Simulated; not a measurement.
**Two runs on EuSe**

System: EuSe (Fm-3m, 2 atoms in the cell).
Method of run 1: DFT, PBE, plane waves, PAW, spin-polarised.

The structure was built on a prototype by a generator; it need not be a known phase. Text and figures count atoms from 1; the logs count them from 0 in places.

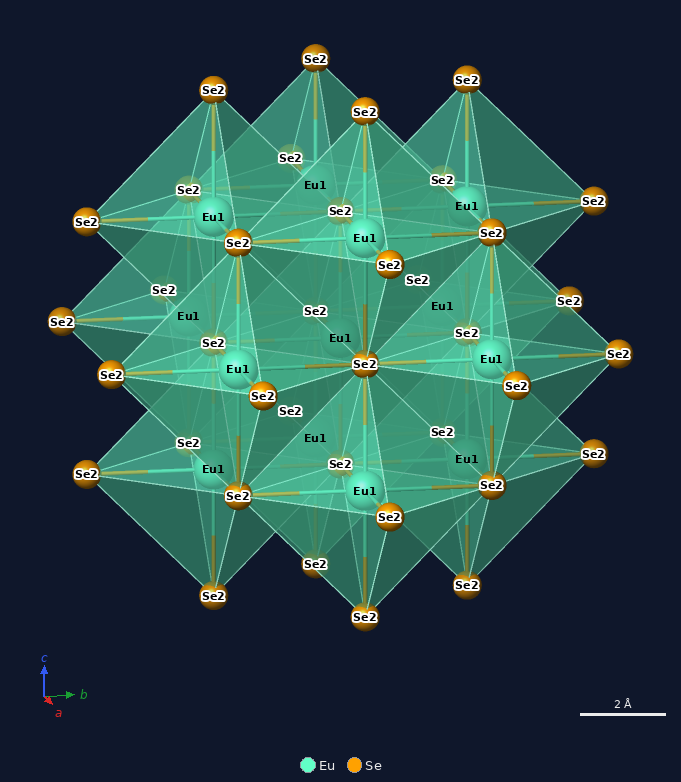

Fig. 1: The input geometry (polyhedral view of the cell 4 times as large as that of the calculation, set on its symmetry axes, seen slightly off an axis; polyhedra are completed across the faces of the cell; atoms are numbered from 1 in the order of the input).

## Input, run 1
```yaml
crystal:
  lattice:
    - [0.0, 3.0539020897, 3.0539020897]
    - [3.0539020897, 0.0, 3.0539020897]
    - [3.0539020897, 3.0539020897, 0.0]
  atoms:
    - { symbol: Eu, position: [0.5, 0.5, 0.5], spin: 7.0 }
    - { symbol: Se, position: [0.0, 0.0, 0.0] }
basis:
  ecutwfc: 420
  ecutrho_ratio: 4
kpoints:
  mp_grid: { grid: [10, 10, 10], shift: [0.5, 0.5, 0.5] }
hamiltonian:
  xc: pbe
scf:
  occupations: { method: gaussian, width: 0.05 }
output:
  forces: true
  stress: true
magnetization:
  spin_polarized: true
```

Command:
```bash
dft run input.yaml --threads 2 --pin off --max-ram 2662MiB --backend cpu --events-out ev --progress --plain --runs-dir out
```

Hardware: 2 threads of Arm Neoverse V2, 24 GiB of memory available, shared host.

## Output, shortened to warnings, some set-up lines, iterations and results (run 1)
```
Warning: crystal.symmetry: narrowed to the stabiliser of the k-point mesh — unitary ops 48 → 12; excluded 36 operations that carry a point of the 10×10×10 mesh (shift [0.5, 0.5, 0.5]) off the mesh (the run samples exactly the mesh kpoints.mp_grid names, as under crystal.symmetry.detect: false, and its converged state has the mesh's symmetry, not the crystal's; ε∞, the Born charges and the force …
Basis set: ecut = 420 eV, 1139 PW (Γ), exchange–correlation on 60×60×60 points (8 copies of the dense FFT grid, shifted against one another)
Symmetry: 12 space group operations
k-points: 110 of 1000
Initial density: superposition of atomic densities (chi_scale 0.1, normalization cell)
[...]
SCF iter   1: F=—  HF=-14238.603721 eV  |F-HF|=—  |Δ(HF+E_count)|=         —  Δρ=3.97e-2 (↑3.97e-2 ↓2.08e-2)  dr2=6.57e-1  dr2_m=3.88e-1  M=6.840 μB ∫|m|=6.949 μB  β_m=0.30  …
SCF iter   2: F=—  HF=-14238.899124 eV  |F-HF|=—  |Δ(HF+E_count)|=   2.95e-1  Δρ=2.63e-2 (↑2.63e-2 ↓1.50e-2)  dr2=3.52e-1  dr2_m=1.74e-1  M=6.847 μB ∫|m|=6.959 μB  β_m=0.52  …
SCF iter   3: F=—  HF=-14239.376211 eV  |F-HF|=—  |Δ(HF+E_count)|=   4.77e-1  Δρ=1.52e-2 (↑1.52e-2 ↓4.70e-3)  dr2=1.44e-1  dr2_m=3.53e-2  M=6.902 μB ∫|m|=7.029 μB  β_m=0.67  …
SCF iter   4: F=—  HF=-14239.620848 eV  |F-HF|=—  |Δ(HF+E_count)|=         —  Δρ=5.36e-3 (↑5.36e-3 ↓3.10e-3)  dr2=5.11e-2  dr2_m=1.96e-3  M=6.973 μB ∫|m|=7.108 μB  β_m=0.67  …
SCF iter   5: F=—  HF=-14239.654005 eV  |F-HF|=—  |Δ(HF+E_count)|=   3.32e-2  Δρ=3.09e-3 (↑3.09e-3 ↓1.87e-3)  dr2=2.35e-2  dr2_m=3.86e-4  M=6.978 μB ∫|m|=7.115 μB  β_m=0.84  …
SCF iter   6: F=—  HF=-14239.663781 eV  |F-HF|=—  |Δ(HF+E_count)|=   9.78e-3  Δρ=1.07e-3 (↑1.07e-3 ↓8.40e-4)  dr2=3.32e-3  dr2_m=8.57e-5  M=6.992 μB ∫|m|=7.129 μB  β_m=0.75  …
SCF iter   7: F=—  HF=-14239.661649 eV  |F-HF|=—  |Δ(HF+E_count)|=   2.13e-3  Δρ=1.15e-3 (↑1.15e-3 ↓5.52e-4)  dr2=1.00e-3  dr2_m=1.10e-4  M=6.992 μB ∫|m|=7.129 μB  β_m=0.88  …
SCF iter   8: F=—  HF=-14239.663420 eV  |F-HF|=—  |Δ(HF+E_count)|=   1.77e-3  Δρ=4.13e-4 (↑4.13e-4 ↓2.34e-4)  dr2=2.42e-4  dr2_m=2.41e-5  M=6.991 μB ∫|m|=7.129 μB  β_m=0.75  …
SCF iter   9: F=—  HF=-14239.663283 eV  |F-HF|=—  |Δ(HF+E_count)|=   1.37e-4  Δρ=2.34e-4 (↑2.34e-4 ↓1.24e-4)  dr2=7.73e-5  dr2_m=5.85e-6  M=6.990 μB ∫|m|=7.128 μB  β_m=0.80  …
SCF iter  10: F=—  HF=-14239.660276 eV  |F-HF|=—  |Δ(HF+E_count)|=   3.01e-3  Δρ=8.41e-5 (↑8.41e-5 ↓4.54e-5)  dr2=7.87e-6  dr2_m=7.77e-7  M=6.990 μB ∫|m|=7.128 μB  β_m=0.90  …
SCF iter  11: F=—  HF=-14239.660288 eV  |F-HF|=—  |Δ(HF+E_count)|=   1.16e-5  Δρ=1.48e-5 (↑1.48e-5 ↓1.04e-5)  dr2=2.86e-7  dr2_m=1.67e-8  M=6.990 μB ∫|m|=7.128 μB  β_m=0.95  …
SCF iter  12: F=—  HF=-14239.660289 eV  |F-HF|=—  |Δ(HF+E_count)|=   5.41e-7  Δρ=3.70e-6 (↑3.70e-6 ↓2.01e-6)  dr2=1.59e-8  dr2_m=1.26e-9  M=6.990 μB ∫|m|=7.128 μB  β_m=0.98  …
SCF iter  13: F=-14239.660289 eV  HF=-14239.660289 eV  |F-HF|=9.79e-9  |Δ(HF+E_count)|=   2.35e-8  Δρ=4.41e-6 (↑4.41e-6 ↓4.10e-7)  dr2=1.00e-8  dr2_m=2.47e-9  M=6.990 μB …
SCF 1 converged in 13 iterations: F = -14239.660289 eV  dr2 = 1.00e-8
SCF converged after 13 iterations
Magnetization: 6.9898 μB (19.9949 up, 13.0051 down)
Absolute magnetization: 7.1232 μB (∫|ρ↑−ρ↓|, with the PAW one-centre terms)
Spin contamination: 0.0113 ħ² per cell (⟨S²⟩ above its minimum at these occupations)
Per-site moments (μB) at R_I (Å): [(6.785881059316264, 1.25973461200125), (-0.06284429254103441, 1.25973461200125)]
Free energy (F): -14239.660289 eV
Harris-Foulkes:  -14239.660289 eV  (|F-HF|=9.79e-9)
Internal energy: -14239.659424 eV  (E = F + TS)
E sigma→0 (E₀):  -14239.659856 eV
Entropy (-TS):   -0.000865 eV (-0.432 meV/atom)
Fermi energy:    11.075542 eV
--- Per-component energies (eV) ---
  E_band       = -357.546738
  E_kinetic    = 473.088533
  E_local      = -4323.334770  (includes V_loc(G=0)·N_el)
  E_nonlocal   = -124.518529
  E_hartree    = 1961.255030
  E_xc         = -283.708720
  E_vxc        = -304.045604  (∫ρ·V_xc dr)
  E_paw        = -8298.132883  (= ΣΔE_a)
  E_vpaw       = -1.240589  (= ΣTr[D̂ρ^β])
  E_aug_tail   = -0.000593  (compensation charges beyond the density's cutoff)
  E_ewald      = -3644.307492
  E_smearing   = -0.000865  (= −TS)
  E_closure    = -0.000000  (closes the sum)
  Σ components = -14239.660289   (vs F -14239.660289, Δ=0.00e0)
--- Forces (eV/Å), atoms counted from 1 ---
  atom   1  Eu     0.00000000    -0.00000000     0.00000000
  atom   2  Se    -0.00000000     0.00000000    -0.00000000
  max |Σ_I F_I| component: 4.84e-29 eV/Å
--- Stress (GPa, compression-positive) ---
        0.014237       0.001264       0.001264
        0.001264       0.014237       0.001264
        0.001264       0.001264       0.014237
  P = ⅓ Tr σ = 0.0142 GPa (0.142 kbar)
```

For run 2 the input was changed thus:
```diff
-  mp_grid: { grid: [10, 10, 10], shift: [0.5, 0.5, 0.5] }
+  mp_grid: { grid: [10, 9, 11] }
+  max_iter: 80
```

Predict how the results change.

The free energy of run 2 is 0.02 meV per atom lower, which comes mainly from the change of mesh; a solver setting shouldn't move a converged energy. The number of SCF iterations is the same. The irreducible k-points go from 110 to 496. On the same kind of shared host run 2 took about 4.4 times as long.

## Output, shortened to warnings, some set-up lines, iterations and results (run 2)
```
Warning: crystal.symmetry: narrowed to the stabiliser of the k-point mesh — unitary ops 48 → 2; excluded 46 operations that carry a point of the 10×9×11 mesh (shift [0, 0, 0]) off the mesh (the run samples exactly the mesh kpoints.mp_grid names, as under crystal.symmetry.detect: false, and its converged state has the mesh's symmetry, not the crystal's; ε∞, the Born charges and the force constants …
Basis set: ecut = 420 eV, 1139 PW (Γ), exchange–correlation on 60×60×60 points (8 copies of the dense FFT grid, shifted against one another)
Symmetry: 2 space group operations
k-points: 496 of 990
Initial density: superposition of atomic densities (chi_scale 0.1, normalization cell)
[...]
SCF iter   1: F=—  HF=-14238.603771 eV  |F-HF|=—  |Δ(HF+E_count)|=         —  Δρ=3.96e-2 (↑3.96e-2 ↓2.08e-2)  dr2=6.55e-1  dr2_m=3.87e-1  M=6.839 μB ∫|m|=6.948 μB  β_m=0.30  …
SCF iter   2: F=—  HF=-14238.899043 eV  |F-HF|=—  |Δ(HF+E_count)|=   2.95e-1  Δρ=2.62e-2 (↑2.62e-2 ↓1.50e-2)  dr2=3.52e-1  dr2_m=1.73e-1  M=6.844 μB ∫|m|=6.957 μB  β_m=0.52  …
SCF iter   3: F=—  HF=-14239.374926 eV  |F-HF|=—  |Δ(HF+E_count)|=   4.76e-1  Δρ=1.52e-2 (↑1.52e-2 ↓4.70e-3)  dr2=1.45e-1  dr2_m=3.55e-2  M=6.900 μB ∫|m|=7.027 μB  β_m=0.67  …
SCF iter   4: F=—  HF=-14239.620197 eV  |F-HF|=—  |Δ(HF+E_count)|=         —  Δρ=5.40e-3 (↑5.40e-3 ↓3.11e-3)  dr2=5.15e-2  dr2_m=2.00e-3  M=6.974 μB ∫|m|=7.108 μB  β_m=0.67  …
SCF iter   5: F=—  HF=-14239.653691 eV  |F-HF|=—  |Δ(HF+E_count)|=   3.35e-2  Δρ=3.07e-3 (↑3.07e-3 ↓1.88e-3)  dr2=2.35e-2  dr2_m=3.82e-4  M=6.980 μB ∫|m|=7.117 μB  β_m=0.84  …
SCF iter   6: F=—  HF=-14239.663602 eV  |F-HF|=—  |Δ(HF+E_count)|=   9.91e-3  Δρ=1.15e-3 (↑1.15e-3 ↓8.41e-4)  dr2=3.49e-3  dr2_m=1.09e-4  M=6.991 μB ∫|m|=7.129 μB  β_m=0.75  …
SCF iter   7: F=—  HF=-14239.661685 eV  |F-HF|=—  |Δ(HF+E_count)|=   1.92e-3  Δρ=1.08e-3 (↑1.08e-3 ↓5.62e-4)  dr2=9.68e-4  dr2_m=9.38e-5  M=6.991 μB ∫|m|=7.129 μB  β_m=0.87  …
SCF iter   8: F=—  HF=-14239.663420 eV  |F-HF|=—  |Δ(HF+E_count)|=   1.73e-3  Δρ=3.05e-4 (↑3.05e-4 ↓2.27e-4)  dr2=1.88e-4  dr2_m=1.21e-5  M=6.990 μB ∫|m|=7.128 μB  β_m=0.77  …
SCF iter   9: F=—  HF=-14239.663321 eV  |F-HF|=—  |Δ(HF+E_count)|=   9.89e-5  Δρ=2.56e-4 (↑2.56e-4 ↓1.22e-4)  dr2=8.25e-5  dr2_m=7.17e-6  M=6.989 μB ∫|m|=7.127 μB  β_m=0.82  …
SCF iter  10: F=—  HF=-14239.660319 eV  |F-HF|=—  |Δ(HF+E_count)|=   3.00e-3  Δρ=9.25e-5 (↑9.25e-5 ↓4.47e-5)  dr2=8.13e-6  dr2_m=1.04e-6  M=6.989 μB ∫|m|=7.127 μB  β_m=0.91  …
SCF iter  11: F=—  HF=-14239.660330 eV  |F-HF|=—  |Δ(HF+E_count)|=   1.08e-5  Δρ=1.12e-5 (↑1.12e-5 ↓1.03e-5)  dr2=2.57e-7  dr2_m=3.86e-9  M=6.989 μB ∫|m|=7.128 μB  β_m=0.95  …
SCF iter  12: F=—  HF=-14239.660331 eV  |F-HF|=—  |Δ(HF+E_count)|=   4.56e-7  Δρ=4.99e-6 (↑4.99e-6 ↓2.45e-6)  dr2=3.06e-8  dr2_m=2.49e-9  M=6.989 μB ∫|m|=7.128 μB  β_m=0.98  …
SCF iter  13: F=-14239.660331 eV  HF=-14239.660331 eV  |F-HF|=5.71e-10  |Δ(HF+E_count)|=   4.48e-8  Δρ=6.15e-7 (↑6.15e-7 ↓4.35e-7)  dr2=5.43e-10  dr2_m=2.54e-11  M=6.989 μB …
SCF 1 converged in 13 iterations: F = -14239.660331 eV  dr2 = 5.43e-10
SCF converged after 13 iterations
Magnetization: 6.9892 μB (19.9946 up, 13.0054 down)
Absolute magnetization: 7.1225 μB (∫|ρ↑−ρ↓|, with the PAW one-centre terms)
Spin contamination: 0.0113 ħ² per cell (⟨S²⟩ above its minimum at these occupations)
Per-site moments (μB) at R_I (Å): [(6.785623920077206, 1.25973461200125), (-0.06282683448492701, 1.25973461200125)]
Free energy (F): -14239.660331 eV
Harris-Foulkes:  -14239.660331 eV  (|F-HF|=5.71e-10)
Internal energy: -14239.659487 eV  (E = F + TS)
E sigma→0 (E₀):  -14239.659909 eV
Entropy (-TS):   -0.000843 eV (-0.422 meV/atom)
Fermi energy:    11.077281 eV
--- Per-component energies (eV) ---
  E_band       = -357.555249
  E_kinetic    = 473.088564
  E_local      = -4323.314862  (includes V_loc(G=0)·N_el)
  E_nonlocal   = -124.527012
  E_hartree    = 1961.239688
  E_xc         = -283.709450
  E_vxc        = -304.046512  (∫ρ·V_xc dr)
  E_paw        = -8298.128332  (= ΣΔE_a)
  E_vpaw       = -1.234616  (= ΣTr[D̂ρ^β])
  E_aug_tail   = -0.000593  (compensation charges beyond the density's cutoff)
  E_ewald      = -3644.307492
  E_smearing   = -0.000843  (= −TS)
  E_closure    = 0.000000  (closes the sum)
  Σ components = -14239.660331   (vs F -14239.660331, Δ=0.00e0)
--- Forces (eV/Å), atoms counted from 1 ---
  atom   1  Eu     0.00000000     0.00000000     0.00000000
  atom   2  Se     0.00000000     0.00000000     0.00000000
  max |Σ_I F_I| component: 0.00e0 eV/Å
--- Stress (GPa, compression-positive) ---
        0.012891      -0.001500      -0.001097
       -0.001500       0.008781       0.000405
       -0.001097       0.000405       0.013275
  P = ⅓ Tr σ = 0.0116 GPa (0.116 kbar)
```

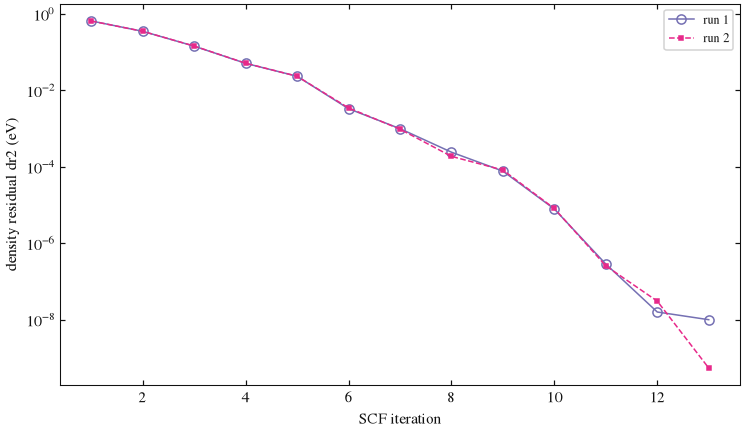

Fig. 2: Convergence of the two runs: density residual dr2 against the SCF iteration. Run 1 takes 13 iterations in all, and run 2 takes 13.

## The two runs side by side

| quantity | run 1 | run 2 |
| --- | --- | --- |
| outcome | converged | converged |
| free energy per atom (eV) | −7119.8301 | −7119.8302 |
| energy per atom, smearing taken to zero (eV) | −7119.8299 | −7119.8300 |
| net moment of the cell (μB) | 6.99 | 6.99 |
| absolute moment of the cell (μB) | 7.12 | 7.12 |
| pressure (GPa) | 0.01 | 0.01 |
| largest force (eV/Å) | 0.000 | 0.000 |
| SCF iterations | 13 | 13 |
| irreducible k-points | 110 | 496 |
| plane waves at Γ | 1139 | 1139 |
| wall time (shared host) | 11 s | 47 s |

For both runs: Warnings: the k-point mesh lowers the symmetry that the run can use. For run 2: A setting was made wrong on purpose: a mesh that breaks the symmetry (`kpoints.mp_grid.grid`). It did no harm here: the run converged to the energy of the sound run within 1 meV per atom.
